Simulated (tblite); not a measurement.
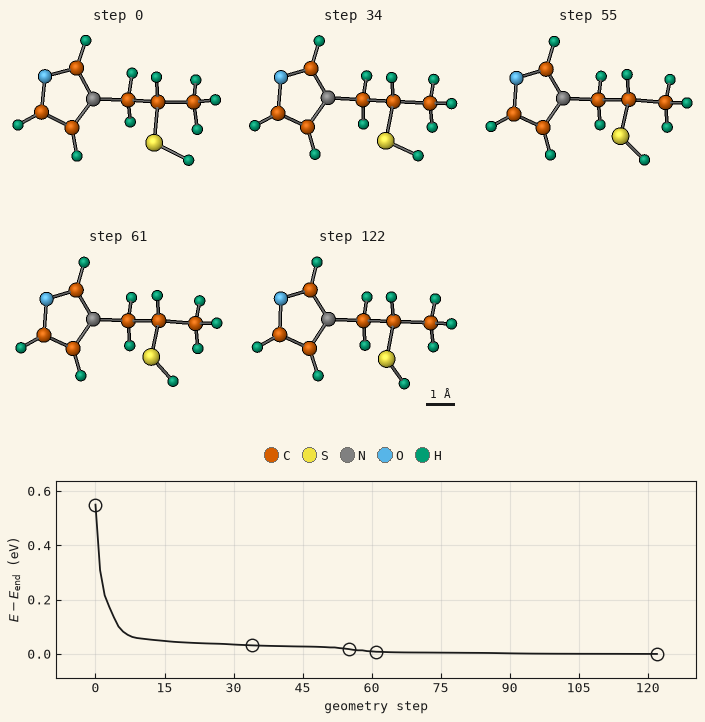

Frames of a relaxation of C$_{6}$H$_{10}$NOS (charge +1), marked on the history of the run. Style: ball-and-stick. Shown from a free direction.

Level of theory: GFN2-xTB geometry optimisation, gas phase (tblite 0.8.0). 

### What happens along the run?

Over 122 geometry steps the energy falls by 0.550 eV. The largest move after the best rigid fit is that of an H atom, 0.92 Å. Largest moves by element: H 0.92 Å, S 0.26 Å, C 0.16 Å, N 0.07 Å, O 0.06 Å. Among the contacts that change: H–S 1.430 → 1.330 Å, C–H 1.136 → 1.093 Å, C–O 1.336 → 1.299 Å, C–C 1.396 → 1.359 Å. Bond angles that change, for instance: C–S–H 108.4° → 96.4°, S–C–H 110.0° → 104.3°, N–C–H 128.4° → 123.3°. Among other motions, torsion angles change about C–S by about 45°. From step 0 to 34: an H atom moves most (0.28 Å), energy −0.518 eV. From step 34 to 55: an H atom moves most (0.44 Å), energy −0.014 eV. From step 55 to 61: an H atom moves most (0.07 Å), energy −0.010 eV. From step 61 to 122: an H atom moves most (0.26 Å), energy −0.008 eV.

Cost: the GFN2-xTB geometry optimisation behind this (19 atoms in its input) took 1.2 s of wall time on one thread of Intel Xeon at 2.7 GHz, with a peak memory of 0.18 GiB. The host was shared, so the time is rough.
